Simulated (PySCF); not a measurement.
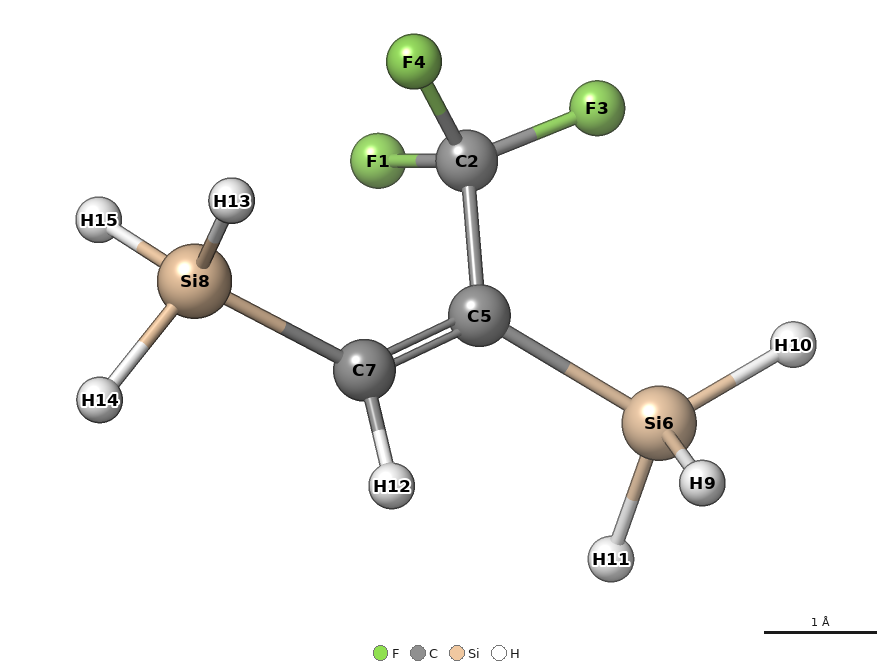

Atoms carry their numbers in the input. Geometry: a frame of a GFN2-xTB molecular-dynamics simulation, not a minimum.

Which atoms are bonded, and how long are the bonds?

| bond | length (Å) | order |
| --- | --- | --- |
| F1–C2 | 1.348 | single |
| C2–F3 | 1.344 | single |
| C2–F4 | 1.307 | single |
| C2–C5 | 1.515 | single |
| C5–Si6 | 1.901 | single |
| C5–C7 | 1.326 | double |
| Si6–H9 | 1.496 | single |
| Si6–H10 | 1.480 | single |
| Si6–H11 | 1.499 | single |
| C7–Si8 | 1.856 | single |
| C7–H12 | 1.098 | single |
| Si8–H13 | 1.450 | single |
| Si8–H14 | 1.456 | single |
| Si8–H15 | 1.415 | single |

Cost: the PBE0/pcSseg-1 NMR shielding run behind this (15 atoms in its input) took 69 s on one thread (processor not recorded).
